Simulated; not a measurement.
# Ge: a trial structure relaxed, part 2 of 3

Where does Ge go from the start given, trigonal selenium type (P3_121, No. 152)?

DFT PBE, scalar-relativistic, plane waves, PAW. Earlier steps stand in the parts before.

## 3. A loose first relaxation

Changes to input.yaml since step 2:

```diff
@@ -22 +22,6 @@
   eigenvalues: true
+relax:
+  adjacent_minimum: "off"
+  f_tol: 0.04
+  max_steps: 70
+  cell: { stress_tol: 0.4 }
```

Output:

```text
Warning: RAYON_NUM_THREADS=1 ignored (pool sized by the plan → 1); use --threads N
Engine: dft, x86_64-unknown-linux-gnu
Pseudopotentials: kind: paw
Pseudopotential: Ge, paw, valence charge 14, recommended cutoff 420 eV (normal), Ge.paw
Functional definition: PBE
  parameter kappa = 0.804
  parameter beta = 0.06672455060314922
  exchange = pbe_x(kappa = kappa, mu = beta*pi^2/3)
  correlation = pbe_c(beta = beta)
Crystal: 3 atoms, lattice volume = 69.906 Å³
Basis set: ecut = 420 eV, 1347 PW (Γ), exchange–correlation on 60×60×64 points (8 copies of the dense FFT grid, shifted against one another)
Bands: 26, of which v1, the nominal top of the filled ones, is band 21 counted from 1 (20 counted from 0)
Symmetry: 6 space group operations
Space group: P3121 (ITA 152), of the structure as read, at distance tolerance 4.1e-5 Å
k-points: 24 of 144 (time reversal used)
Non-local potential: Ge, projectors of the file, l = 0: 2, l = 1: 2, l = 2: 3, l = 3: 1
PAW form: soft (Blöchl's): semilocal exchange-correlation on the pseudo side does not see the compensation charge
PAW one-centre angular grid: Ge, 590 points (default); XC on 64 Gauss nodes
Initial density: superposition of atomic densities (neutral atoms: chi_scale 0, normalization atom), corrected by the library's trained network
Initial wavefunctions: pseudopotential atomic-orbital guess
Functional: x = pbe(κ = 0.804, μ = 0.2195149727645171), c = pbe(β = 0.06672455060314922)
SCF iter   1: F=—  HF=-12882.481307 eV  |F-HF|=—  |Δ(HF+E_count)|=         —  Δρ=3.36e-3  dr2=9.49e-3  ethr=1.77e-3  ⟨swp⟩=5.7  Hψ=2589  notcnv=0
preconditioner: auto → Resta (q_TF=auto, 2.506 Å⁻¹)  ε∞=2.6  [insulator: Δε(μ)=0.128 eV  Ē_g=22.533 eV  σ=0.100 eV  W_gap=0.64  n_scr=20 (ndim 8)  ℏωp=28.8 eV  f_vac=0.000  D(μ)=1.70/eV (n_scr^D=8)  ε∞_Penn≈2.6]
SCF iter   2: F=—  HF=-12882.478319 eV  |F-HF|=—  |Δ(HF+E_count)|=   2.99e-3  Δρ=1.72e-3  dr2=1.94e-3  ethr=2.26e-5  ⟨swp⟩=1.0  Hψ=816  notcnv=0
SCF iter   3: F=—  HF=-12882.478262 eV  |F-HF|=—  |Δ(HF+E_count)|=   5.73e-5  Δρ=3.53e-4  dr2=7.33e-5  ethr=4.62e-6  ⟨swp⟩=3.0  Hψ=1128  notcnv=0
SCF iter   4: F=—  HF=-12882.478258 eV  |F-HF|=—  |Δ(HF+E_count)|=   3.70e-6  Δρ=1.21e-4  dr2=7.53e-6  ethr=1.74e-7  ⟨swp⟩=2.0  Hψ=1113  notcnv=0
SCF iter   5: F=—  HF=-12882.478259 eV  |F-HF|=—  |Δ(HF+E_count)|=   1.04e-6  Δρ=3.58e-5  dr2=5.62e-7  ethr=1.79e-8  ⟨swp⟩=2.0  Hψ=1113  notcnv=0
SCF iter   6: F=-12882.478260 eV  HF=-12882.478260 eV  |F-HF|=4.24e-9  |Δ(HF+E_count)|=   7.00e-7  Δρ=6.44e-6  dr2=1.92e-8  ethr=2.38e-10  ⟨swp⟩=6.3  Hψ=2759  notcnv=0
SCF 1 converged in 6 iterations: F = -12882.478260 eV  dr2 = 1.92e-8
relax step   1: F+E_penalty+E_count = -12882.47825958 eV  Δ(F+E_penalty+E_count) = +0.000e0 eV  max|allowed force component| = 3.803e0 eV/Å  Δτ_max = 0.0000 Å  P = +8.576 GPa  Ω = 69.906 Å³  (6 SCF iters, dr2 threshold 1.00e-7 eV, accepted)
Crystal: 3 atoms, lattice volume = 62.950 Å³
Basis set: ecut = 420 eV, 1239 PW (Γ), exchange–correlation on 60×60×64 points (8 copies of the dense FFT grid, shifted against one another)
Initial density: handed on by an earlier stage of this run
Initial wavefunctions: those handed on with the density
iter 1 solved again at ethr=1.26e-4 eV; its pass at ethr=3.10e-3 eV (dr2=5.29e-2 eV) is discarded
SCF iter   1: F=—  HF=-12883.777088 eV  |F-HF|=—  |Δ(HF+E_count)|=         —  Δρ=1.26e-2  dr2=5.24e-2  ethr=1.26e-4  ⟨swp⟩=1.0  Hψ=3244  notcnv=0
preconditioner: auto → Kerker (q_TF=auto, 2.550 Å⁻¹)  [metal: Δε(μ)=0.038 eV  Ē_g=22.641 eV  σ=0.100 eV  W_gap=0.21  n_scr=20 (ndim 8)  ℏωp=30.3 eV  f_vac=0.000  D(μ)=1.98/eV (n_scr^D=20)]
SCF iter   2: F=—  HF=-12883.777082 eV  |F-HF|=—  |Δ(HF+E_count)|=   6.32e-6  Δρ=7.63e-3  dr2=2.21e-2  ethr=1.25e-4  ⟨swp⟩=1.0  Hψ=624  notcnv=0
SCF iter   3: F=—  HF=-12883.776126 eV  |F-HF|=—  |Δ(HF+E_count)|=   9.56e-4  Δρ=1.10e-3  dr2=5.63e-4  ethr=5.27e-5  ⟨swp⟩=2.0  Hψ=688  notcnv=0
SCF iter   4: F=—  HF=-12883.775992 eV  |F-HF|=—  |Δ(HF+E_count)|=   1.35e-4  Δρ=4.23e-4  dr2=8.12e-5  ethr=1.34e-6  ⟨swp⟩=2.0  Hψ=1128  notcnv=0
SCF iter   5: F=—  HF=-12883.776007 eV  |F-HF|=—  |Δ(HF+E_count)|=   1.51e-5  Δρ=1.31e-4  dr2=1.11e-5  ethr=1.93e-7  ⟨swp⟩=2.0  Hψ=1129  notcnv=0
SCF iter   6: F=—  HF=-12883.776011 eV  |F-HF|=—  |Δ(HF+E_count)|=   4.14e-6  Δρ=2.64e-5  dr2=5.65e-7  ethr=2.64e-8  ⟨swp⟩=2.0  Hψ=770  notcnv=0
SCF iter   7: F=-12883.776011 eV  HF=-12883.776011 eV  |F-HF|=1.39e-8  |Δ(HF+E_count)|=   2.65e-7  Δρ=6.32e-6  dr2=2.94e-8  ethr=7.14e-10  ⟨swp⟩=5.0  Hψ=2444  notcnv=0
SCF 2 converged in 7 iterations: F = -12883.776011 eV  dr2 = 2.94e-8
relax step   2: F+E_penalty+E_count = -12883.77601107 eV  Δ(F+E_penalty+E_count) = -1.298e0 eV  max|allowed force component| = 1.548e0 eV/Å  Δτ_max = 0.1934 Å  P = +2.683 GPa  Ω = 62.950 Å³  energy of the carried Pulay correction = +1.324e-3 eV  (7 SCF iters, dr2 threshold 3.00e-7 eV, accepted)
Crystal: 3 atoms, lattice volume = 59.496 Å³
Basis set: ecut = 420 eV, 1167 PW (Γ), exchange–correlation on 60×60×64 points (8 copies of the dense FFT grid, shifted against one another)
iter 1 solved again at ethr=6.96e-5 eV; its pass at ethr=3.10e-3 eV (dr2=2.92e-2 eV) is discarded
SCF iter   1: F=—  HF=-12884.079042 eV  |F-HF|=—  |Δ(HF+E_count)|=         —  Δρ=9.14e-3  dr2=2.92e-2  ethr=6.96e-5  ⟨swp⟩=1.0  Hψ=3217  notcnv=0
preconditioner: auto → Resta (q_TF=auto, 2.574 Å⁻¹)  ε∞=2.9  [insulator: Δε(μ)=0.127 eV  Ē_g=22.829 eV  σ=0.100 eV  W_gap=0.63  n_scr=20 (ndim 8)  ℏωp=31.2 eV  f_vac=0.000  D(μ)=0.89/eV (n_scr^D=2)  ε∞_Penn≈2.9]
SCF iter   2: F=—  HF=-12884.076960 eV  |F-HF|=—  |Δ(HF+E_count)|=   2.08e-3  Δρ=5.12e-3  dr2=9.30e-3  ethr=6.95e-5  ⟨swp⟩=1.0  Hψ=624  notcnv=0
SCF iter   3: F=—  HF=-12884.076286 eV  |F-HF|=—  |Δ(HF+E_count)|=   6.73e-4  Δρ=3.41e-4  dr2=3.83e-5  ethr=2.21e-5  ⟨swp⟩=1.3  Hψ=650  notcnv=0
SCF iter   4: F=—  HF=-12884.076292 eV  |F-HF|=—  |Δ(HF+E_count)|=   6.03e-6  Δρ=1.20e-4  dr2=4.84e-6  ethr=9.11e-8  ⟨swp⟩=2.0  Hψ=1130  notcnv=0
SCF iter   5: F=—  HF=-12884.076291 eV  |F-HF|=—  |Δ(HF+E_count)|=   9.83e-7  Δρ=4.36e-5  dr2=6.32e-7  ethr=1.15e-8  ⟨swp⟩=2.0  Hψ=1128  notcnv=0
SCF iter   6: F=-12884.076292 eV  HF=-12884.076292 eV  |F-HF|=8.99e-9  |Δ(HF+E_count)|=   4.20e-7  Δρ=7.82e-6  dr2=2.02e-8  ethr=7.14e-10  ⟨swp⟩=5.0  Hψ=2454  notcnv=0
SCF 3 converged in 6 iterations: F = -12884.076292 eV  dr2 = 2.02e-8
relax step   3: F+E_penalty+E_count = -12884.07629190 eV  Δ(F+E_penalty+E_count) = -3.003e-1 eV  max|allowed force component| = 5.578e-1 eV/Å  Δτ_max = 0.1132 Å  P = +2.060 GPa  Ω = 59.496 Å³  energy of the carried Pulay correction = +2.035e-3 eV  (6 SCF iters, dr2 threshold 3.00e-7 eV, accepted)
Crystal: 3 atoms, lattice volume = 59.744 Å³
Basis set: ecut = 420 eV, 1155 PW (Γ), exchange–correlation on 60×60×64 points (8 copies of the dense FFT grid, shifted against one another)
iter 1 solved again at ethr=1.55e-4 eV; its pass at ethr=3.10e-3 eV (dr2=6.50e-2 eV) is discarded
SCF iter   1: F=—  HF=-12884.171026 eV  |F-HF|=—  |Δ(HF+E_count)|=         —  Δρ=1.22e-2  dr2=6.52e-2  ethr=1.55e-4  ⟨swp⟩=1.0  Hψ=3623  notcnv=0
preconditioner: auto → Kerker (q_TF=auto, 2.573 Å⁻¹)  [metal: Δε(μ)=0.010 eV  Ē_g=22.826 eV  σ=0.100 eV  W_gap=0.06  n_scr=20 (ndim 8)  ℏωp=31.1 eV  f_vac=0.000  D(μ)=1.87/eV (n_scr^D=20)]
SCF iter   2: F=—  HF=-12884.165606 eV  |F-HF|=—  |Δ(HF+E_count)|=   5.42e-3  Δρ=7.57e-3  dr2=2.77e-2  ethr=1.55e-4  ⟨swp⟩=1.0  Hψ=624  notcnv=0
SCF iter   3: F=—  HF=-12884.161504 eV  |F-HF|=—  |Δ(HF+E_count)|=   4.10e-3  Δρ=7.35e-4  dr2=2.04e-4  ethr=6.59e-5  ⟨swp⟩=2.0  Hψ=698  notcnv=0
SCF iter   4: F=—  HF=-12884.161543 eV  |F-HF|=—  |Δ(HF+E_count)|=   3.91e-5  Δρ=1.93e-4  dr2=2.04e-5  ethr=4.86e-7  ⟨swp⟩=2.0  Hψ=1129  notcnv=0
SCF iter   5: F=—  HF=-12884.161534 eV  |F-HF|=—  |Δ(HF+E_count)|=   8.39e-6  Δρ=9.27e-5  dr2=5.93e-6  ethr=4.87e-8  ⟨swp⟩=2.0  Hψ=1127  notcnv=0
SCF iter   6: F=—  HF=-12884.161534 eV  |F-HF|=—  |Δ(HF+E_count)|=   2.91e-7  Δρ=3.61e-5  dr2=1.05e-6  ethr=1.41e-8  ⟨swp⟩=2.0  Hψ=1100  notcnv=0
SCF iter   7: F=-12884.161534 eV  HF=-12884.161534 eV  |F-HF|=2.06e-9  |Δ(HF+E_count)|=   1.47e-7  Δρ=7.17e-6  dr2=4.08e-8  ethr=7.14e-10  ⟨swp⟩=5.4  Hψ=2419  notcnv=0
SCF 4 converged in 7 iterations: F = -12884.161534 eV  dr2 = 4.08e-8
relax step   4: F+E_penalty+E_count = -12884.16153417 eV  Δ(F+E_penalty+E_count) = -8.524e-2 eV  max|allowed force component| = 1.771e-2 eV/Å  Δτ_max = 0.1309 Å  P = -0.098 GPa  Ω = 59.744 Å³  energy of the carried Pulay correction = +1.983e-3 eV  (7 SCF iters, dr2 threshold 3.00e-7 eV, accepted)
Crystal: 3 atoms, lattice volume = 59.571 Å³
iter 1 solved again at ethr=4.46e-7 eV; its pass at ethr=3.10e-3 eV (dr2=1.87e-4 eV) is discarded
SCF iter   1: F=—  HF=-12884.183080 eV  |F-HF|=—  |Δ(HF+E_count)|=         —  Δρ=7.91e-4  dr2=1.84e-4  ethr=4.46e-7  ⟨swp⟩=2.0  Hψ=3747  notcnv=0
preconditioner: auto → Kerker (q_TF=auto, 2.574 Å⁻¹)  [metal: Δε(μ)=0.007 eV  Ē_g=22.856 eV  σ=0.100 eV  W_gap=0.04  n_scr=20 (ndim 8)  ℏωp=31.2 eV  f_vac=0.000  D(μ)=2.56/eV (n_scr^D=20)]
SCF iter   2: F=—  HF=-12884.183131 eV  |F-HF|=—  |Δ(HF+E_count)|=   5.07e-5  Δρ=4.97e-4  dr2=7.86e-5  ethr=4.39e-7  ⟨swp⟩=1.0  Hψ=624  notcnv=0
SCF iter   3: F=—  HF=-12884.183174 eV  |F-HF|=—  |Δ(HF+E_count)|=   4.30e-5  Δρ=5.46e-5  dr2=1.11e-6  ethr=1.87e-7  ⟨swp⟩=2.0  Hψ=758  notcnv=0
SCF iter   4: F=—  HF=-12884.183174 eV  |F-HF|=—  |Δ(HF+E_count)|=   3.61e-7  Δρ=2.56e-5  dr2=3.54e-7  ethr=7.14e-10  ⟨swp⟩=5.0  Hψ=2723  notcnv=0
SCF iter   5: F=-12884.183174 eV  HF=-12884.183174 eV  |F-HF|=3.52e-8  |Δ(HF+E_count)|=   1.29e-7  Δρ=1.13e-5  dr2=9.12e-8  ethr=7.14e-10  ⟨swp⟩=4.1  Hψ=1877  notcnv=0
SCF 5 converged in 5 iterations: F = -12884.183174 eV  dr2 = 9.12e-8
relax step   5: F+E_penalty+E_count = -12884.18317411 eV  Δ(F+E_penalty+E_count) = -2.164e-2 eV  max|allowed force component| = 3.611e-2 eV/Å  Δτ_max = 0.0063 Å  P = +0.218 GPa  Ω = 59.571 Å³  energy of the carried Pulay correction = +2.019e-3 eV  (5 SCF iters, dr2 threshold 3.00e-7 eV, accepted)
Crystal: 3 atoms, lattice volume = 59.260 Å³
Basis set: ecut = 420 eV, 1143 PW (Γ), exchange–correlation on 60×60×64 points (8 copies of the dense FFT grid, shifted against one another)
iter 1 solved again at ethr=4.72e-6 eV; its pass at ethr=3.10e-3 eV (dr2=1.98e-3 eV) is discarded
SCF iter   1: F=—  HF=-12884.222476 eV  |F-HF|=—  |Δ(HF+E_count)|=         —  Δρ=2.19e-3  dr2=1.81e-3  ethr=4.72e-6  ⟨swp⟩=2.3  Hψ=3606  notcnv=0
preconditioner: auto → Resta (q_TF=auto, 2.576 Å⁻¹)  ε∞=2.9  [insulator: Δε(μ)=0.242 eV  Ē_g=22.861 eV  σ=0.100 eV  W_gap=0.82  n_scr=20 (ndim 8)  ℏωp=31.3 eV  f_vac=0.000  D(μ)=0.99/eV (n_scr^D=2)  ε∞_Penn≈2.9]
SCF iter   2: F=—  HF=-12884.222565 eV  |F-HF|=—  |Δ(HF+E_count)|=   8.89e-5  Δρ=1.30e-3  dr2=6.49e-4  ethr=4.32e-6  ⟨swp⟩=1.0  Hψ=624  notcnv=0
SCF iter   3: F=—  HF=-12884.222628 eV  |F-HF|=—  |Δ(HF+E_count)|=   6.32e-5  Δρ=8.62e-5  dr2=2.08e-6  ethr=1.55e-6  ⟨swp⟩=1.0  Hψ=624  notcnv=0
SCF iter   4: F=—  HF=-12884.222618 eV  |F-HF|=—  |Δ(HF+E_count)|=   9.86e-6  Δρ=3.57e-5  dr2=2.61e-7  ethr=7.14e-10  ⟨swp⟩=5.8  Hψ=2813  notcnv=0
SCF iter   5: F=-12884.222619 eV  HF=-12884.222619 eV  |F-HF|=3.36e-8  |Δ(HF+E_count)|=   5.02e-7  Δρ=8.73e-6  dr2=2.36e-8  ethr=6.22e-10  ⟨swp⟩=2.0  Hψ=2352  notcnv=0
SCF 6 converged in 5 iterations: F = -12884.222619 eV  dr2 = 2.36e-8
relax step   6: F+E_penalty+E_count = -12884.22261889 eV  Δ(F+E_penalty+E_count) = -3.944e-2 eV  max|allowed force component| = 5.299e-2 eV/Å  Δτ_max = 0.0021 Å  P = +0.396 GPa  Ω = 59.260 Å³  energy of the carried Pulay correction = +2.085e-3 eV  (5 SCF iters, dr2 threshold 3.00e-7 eV, accepted)
Crystal: 3 atoms, lattice volume = 59.778 Å³
iter 1 solved again at ethr=1.69e-6 eV; its pass at ethr=3.10e-3 eV (dr2=7.08e-4 eV) is discarded
SCF iter   1: F=—  HF=-12884.223927 eV  |F-HF|=—  |Δ(HF+E_count)|=         —  Δρ=1.40e-3  dr2=7.27e-4  ethr=1.69e-6  ⟨swp⟩=2.0  Hψ=3099  notcnv=0
preconditioner: auto → Resta (q_TF=auto, 2.572 Å⁻¹)  ε∞=2.9  [insulator: Δε(μ)=0.215 eV  Ē_g=22.839 eV  σ=0.100 eV  W_gap=0.80  n_scr=20 (ndim 8)  ℏωp=31.1 eV  f_vac=0.000  D(μ)=1.02/eV (n_scr^D=2)  ε∞_Penn≈2.9]
SCF iter   2: F=—  HF=-12884.223873 eV  |F-HF|=—  |Δ(HF+E_count)|=   5.40e-5  Δρ=7.86e-4  dr2=2.30e-4  ethr=1.69e-6  ⟨swp⟩=1.0  Hψ=624  notcnv=0
SCF iter   3: F=—  HF=-12884.223855 eV  |F-HF|=—  |Δ(HF+E_count)|=   1.81e-5  Δρ=4.91e-5  dr2=9.81e-7  ethr=5.48e-7  ⟨swp⟩=1.0  Hψ=625  notcnv=0
SCF iter   4: F=—  HF=-12884.223855 eV  |F-HF|=—  |Δ(HF+E_count)|=   1.69e-8  Δρ=1.86e-5  dr2=1.33e-7  ethr=7.14e-10  ⟨swp⟩=5.6  Hψ=2819  notcnv=0
SCF iter   5: F=-12884.223855 eV  HF=-12884.223855 eV  |F-HF|=2.47e-8  |Δ(HF+E_count)|=   1.56e-7  Δρ=6.75e-6  dr2=2.07e-8  ethr=3.18e-10  ⟨swp⟩=4.3  Hψ=2005  notcnv=0
SCF 7 converged in 5 iterations: F = -12884.223855 eV  dr2 = 2.07e-8
relax step   7: F+E_penalty+E_count = -12884.22385478 eV  Δ(F+E_penalty+E_count) = -1.236e-3 eV  max|allowed force component| = 2.890e-3 eV/Å  Δτ_max = 0.0170 Å  P = -0.234 GPa  Ω = 59.778 Å³  energy of the carried Pulay correction = +1.975e-3 eV  (5 SCF iters, dr2 threshold 3.00e-7 eV, accepted)
Basis set: ecut = 420 eV, 1143 PW (Γ), exchange–correlation on 54×54×64 points (8 copies of the dense FFT grid, shifted against one another)
Initial wavefunctions: pseudopotential atomic-orbital guess (no wavefunctions were taken with the density)
iter 1 solved again at ethr=5.30e-8 eV; its pass at ethr=3.10e-3 eV (dr2=2.23e-5 eV) is discarded
SCF iter   1: F=—  HF=-12884.222071 eV  |F-HF|=—  |Δ(HF+E_count)|=         —  Δρ=9.10e-5  dr2=1.17e-6  ethr=5.30e-8  ⟨swp⟩=2.9  Hψ=3780  notcnv=0
preconditioner: auto → Resta (q_TF=auto, 2.572 Å⁻¹)  ε∞=2.9  [insulator: Δε(μ)=0.216 eV  Ē_g=22.837 eV  σ=0.100 eV  W_gap=0.80  n_scr=20 (ndim 8)  ℏωp=31.1 eV  f_vac=0.000  D(μ)=1.02/eV (n_scr^D=2)  ε∞_Penn≈2.9]
SCF iter   2: F=—  HF=-12884.222046 eV  |F-HF|=—  |Δ(HF+E_count)|=   2.52e-5  Δρ=8.88e-5  dr2=2.07e-6  ethr=2.78e-9  ⟨swp⟩=2.0  Hψ=1122  notcnv=0
SCF iter   3: F=—  HF=-12884.222047 eV  |F-HF|=—  |Δ(HF+E_count)|=   8.09e-7  Δρ=2.91e-5  dr2=2.11e-7  ethr=2.78e-9  ⟨swp⟩=3.0  Hψ=1122  notcnv=0
SCF iter   4: F=—  HF=-12884.222047 eV  |F-HF|=—  |Δ(HF+E_count)|=   3.07e-8  Δρ=2.67e-6  dr2=1.74e-9  ethr=4.57e-12  ⟨swp⟩=3.1  Hψ=2781  notcnv=0
SCF iter   5: F=-12884.222047 eV  HF=-12884.222047 eV  |F-HF|=2.18e-11  |Δ(HF+E_count)|=   4.94e-9  Δρ=2.39e-7  dr2=9.45e-12  ethr=4.14e-12  ⟨swp⟩=4.0  Hψ=1851  notcnv=0
SCF 8 converged in 5 iterations: F = -12884.222047 eV  dr2 = 9.45e-12
relax step   8: F+E_penalty+E_count = -12884.22204680 eV  Δ(F+E_penalty+E_count) = +1.808e-3 eV  max|allowed force component| = 2.888e-3 eV/Å  Δτ_max = 0.0000 Å  P = -0.240 GPa  Ω = 59.778 Å³  stress off target by 3.96e-1 GPa  SCF on the basis re-selected at this cell (its energy is not comparable with the rows above)  (5 SCF iters)
basis re-selected at this cell: Δ(F+E_penalty+E_count) = +1.808e-3 eV, ΔP = -0.006 GPa vs the last step (what re-selecting the basis moved, of the pressure what is left beyond the Pulay correction that the steps carried, after the strain that the cell walked since its last selection, with what the two solves' SCF thresholds leave and, on support functions, any second-order correction that the steps lacked; it is no measure of the basis error at this ecutwfc). The dense FFT grid was sized anew with the basis: this SCF ran on 27×27×32 points, the steps before it on 30×30×32, so part of this shift can come from that change (see relax.cell in the input reference). This SCF's stress stands 3.96e-1 GPa from its target on what of the cell is left free (relax.cell.stress_tol is 4.00e-1 GPa) and its largest allowed force component is 2.89e-3 eV/Å (relax.f_tol is 4.00e-2 eV/Å): within both
SCF converged after 5 iterations
Free energy (F): -12884.222047 eV
Harris-Foulkes:  -12884.222047 eV  (|F-HF|=2.18e-11)
Internal energy: -12884.216968 eV  (E = F + TS)
E sigma→0 (E₀):  -12884.219507 eV
Entropy (-TS):   -0.005079 eV (-1.693 meV/atom)
Fermi energy:    9.795278 eV
--- Per-component energies (eV) ---
  E_band       = -377.740805
  E_kinetic    = 331.071292
  E_local      = -6670.799983  (includes V_loc(G=0)·N_el)
  E_nonlocal   = 1249.127839
  E_hartree    = 2916.282979
  E_xc         = -226.230879
  E_vxc        = -193.028350  (∫ρ·V_xc dr)
  E_paw        = -6053.059231  (= ΣΔE_a)
  E_vpaw       = -926.678567  (= ΣTr[D̂ρ^β])
  E_aug_tail   = 0.000929  (compensation charges beyond the density's cutoff)
  E_ewald      = -4430.609914
  E_smearing   = -0.005079  (= −TS)
  E_closure    = 0.000000  (closes the sum)
  Σ components = -12884.222047   (vs F -12884.222047, Δ=0.00e0)
--- Forces (eV/Å), atoms counted from 1 ---
  atom   1  Ge     0.00288751     0.00000000     0.00000000
  atom   2  Ge    -0.00144376     0.00250066    -0.00000000
  atom   3  Ge    -0.00144376    -0.00250066    -0.00000000
  max |Σ_I F_I| component: 6.51e-19 eV/Å
--- Stress (GPa, compression-positive) ---
       -0.396486      -0.000000      -0.000000
       -0.000000      -0.396486      -0.000000
       -0.000000      -0.000000       0.073110
  P = ⅓ Tr σ = -0.2400 GPa (-2.400 kbar)
--- Band table (eV; the first three rows and the last of 24) ---
  k-point 0: bands = ["-14.6762", "-14.6762", "-14.5443", "-14.5443", "-14.5329", "-14.5329", "-14.5329", "-14.5329", "-14.4386", "-14.4382", "-14.4377", "-14.4377", "-14.4372", "-14.4314", "-14.4314", "-2.7372", "3.5394", "3.5394", "10.5555", "10.5626", "10.5626", "10.5698", "12.3788", "12.3788", "16.5675", "16.5675"]
  k-point 1: bands = ["-14.6555", "-14.6555", "-14.5704", "-14.5614", "-14.5614", "-14.5190", "-14.5190", "-14.5080", "-14.4962", "-14.4962", "-14.4473", "-14.4395", "-14.4395", "-14.3773", "-14.3773", "-2.3321", "0.8612", "6.6950", "10.3356", "10.3357", "11.3277", "11.3278", "11.8736", "12.8763", "14.8386", "14.8386"]
  k-point 2: bands = ["-14.5986", "-14.5984", "-14.5984", "-14.5982", "-14.5797", "-14.5722", "-14.5722", "-14.4723", "-14.4723", "-14.4627", "-14.4625", "-14.4625", "-14.4624", "-14.3550", "-14.3550", "-1.1232", "-1.1232", "9.4241", "10.2882", "10.3354", "10.3354", "12.7601", "12.7661", "12.7661", "12.7721", "13.9443"]
  k-point 23: bands = ["-14.5901", "-14.5898", "-14.5898", "-14.5189", "-14.5189", "-14.5189", "-14.5170", "-14.5169", "-14.5169", "-14.4635", "-14.4635", "-14.4635", "-14.4473", "-14.4472", "-14.4472", "2.0405", "2.0405", "2.0470", "5.4675", "5.4675", "5.4695", "15.1435", "15.1516", "15.1516", "16.5800", "16.5800"]
--- Relaxed structure (7 steps of the walk, 7 accepted, 1 SCFs on fresh bases) ---
  F+E_penalty+E_count = -12884.22204680 eV   max|allowed force component| = 2.888e-3 eV/Å   (the final SCF, on the basis selected at the relaxed cell)
  cell:  # Å, volume = 59.7783 Å³
    - [3.8304382428102826, -4.907762160376447e-33, -1.0332130863950416e-33]
    - [-1.9152191214051413, 3.3172568259011306, -3.1171469119992884e-33]
    - [-8.205503832246329e-33, -3.64445622411361e-34, 4.70452429375109]
  atoms:
    - { symbol: Ge, position: [0.3330550514795267, 8.056725637282576e-20, 0.3333333333333333] }
    - { symbol: Ge, position: [-2.7755575615628914e-17, 0.33305505147952663, 0.6666666666666666] }
    - { symbol: Ge, position: [0.6669449485204733, 0.6669449485204731, -2.8192311380207805e-33] }
```

Run time: 54 s. Hardware: 1 thread of an x86-64 CPU, shared host; peak memory 0.43 GiB.

The steps of the relaxation:

```csv
step,E - E(step 1) (eV/cell),largest force component (eV/Å),pressure (GPa),volume (Å³)
1,0.0000,3.8031,8.58,69.91
2,-1.2978,1.5483,2.68,62.95
3,-1.5980,0.5578,2.06,59.50
4,-1.6833,0.0177,-0.10,59.74
5,-1.7049,0.0361,0.22,59.57
6,-1.7444,0.0530,0.40,59.26
7,-1.7456,0.0029,-0.23,59.78
8,-1.7438,0.0029,-0.24,59.78
```

Step 1 is the start. Step 8 repeats the geometry before it on a plane-wave basis chosen anew for that cell, so its energy need not be comparable with the rows above.

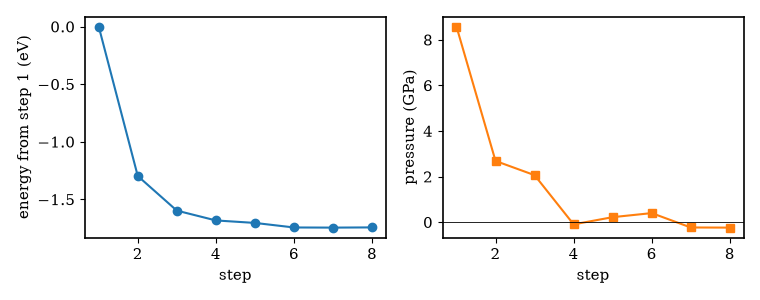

Energy and pressure along the relaxation.

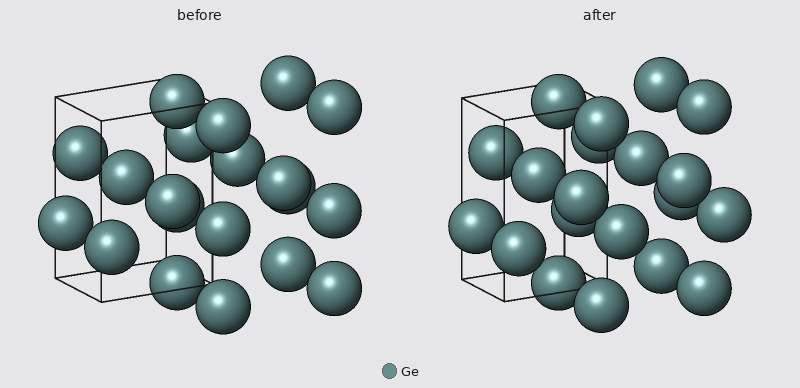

The structure before (left) and after (right) the relaxation, drawn at the same scale.

|  | before | after | change |
| --- | --- | --- | --- |
| a (Å) | 4.144 | 3.830 | -7.6 % |
| b (Å) | 4.144 | 3.830 | -7.6 % |
| c (Å) | 4.701 | 4.705 | +0.1 % |
| volume (Å³/atom) | 23.30 | 19.93 | -14.5 % |
| shortest distance (Å) | 2.252 | 2.710 | +20.3 % |
| space group (0.01 Å) | P3_121 | R-3m | changed |

Forces and stress were held to the start's 6 operations: a distortion of lower symmetry was not tested.

(Part 2 of 3 ends here.)
